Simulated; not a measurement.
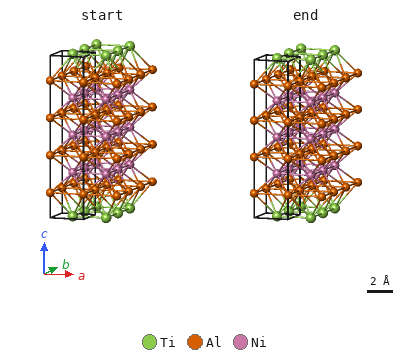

The structure of a crystal of TiAl4Ni3 (a generated structure, set up in P4/mmm) (coarse preliminary run) before (left) and after (right) a relaxation, at one scale.

Style: ball-and-stick. Shown: the cell of the calculation, repeated 2 × 3 × 1 with one cell outlined, slightly off an axis.

The calculation used DFT PBE, scalar-relativistic, plane waves, PAW. Set-up: plane-wave cutoff 420 eV; k-point mesh 6 × 6 × 2; occupations gaussian; smearing width 0.1 eV; no spin polarisation; cell and atoms relaxed; force threshold 0.04 eV/Å; at most 70 steps.

### What changed between the two?

The largest moves relative to the cell, 0.007 Å, are those of Al atoms. Largest moves by element: Al 0.007 Å, Ni 0.004 Å. Ti stays in place. Cell: a = b 2.831 → 2.869 Å (+1.3 %), c 13.126 → 12.778 Å (−2.7 %). Volume −0.1 %. Some distances before and after: Ni–Ni 2.831 → 2.869 Å, Ti–Ti 2.831 → 2.869 Å, Al–Al 2.831 → 2.869 Å, Al–Ti 2.853 → 2.829 Å. The space group stays P4/mmm (No. 123). After 2 accepted moves (3 points after the start) the energy has fallen by 26.1 meV per cell of the calculation. The largest force component goes from 0.078 to 0.014 eV/Å. The pressure goes from −0.18 to −0.20 GPa. At 1 point the geometry stayed and the basis and grid were re-selected for the new cell (energy shift of 0.2 meV per cell of the calculation at most each time).

Limits of the set-up: the k-point mesh may be coarse for a cell with partly filled bands.

Cost: the PBE cell relaxation behind this (8 atoms in its input) took 33 s of wall time on one thread of Intel Xeon at 2.7 GHz, with a peak memory of 0.46 GiB. Command: `dft run input.yaml --threads 1 --pin off --max-ram 2560MiB --backend cpu --events-out ev --progress --plain --runs-dir out`. The host was shared, so the time is rough. The program was a development build.
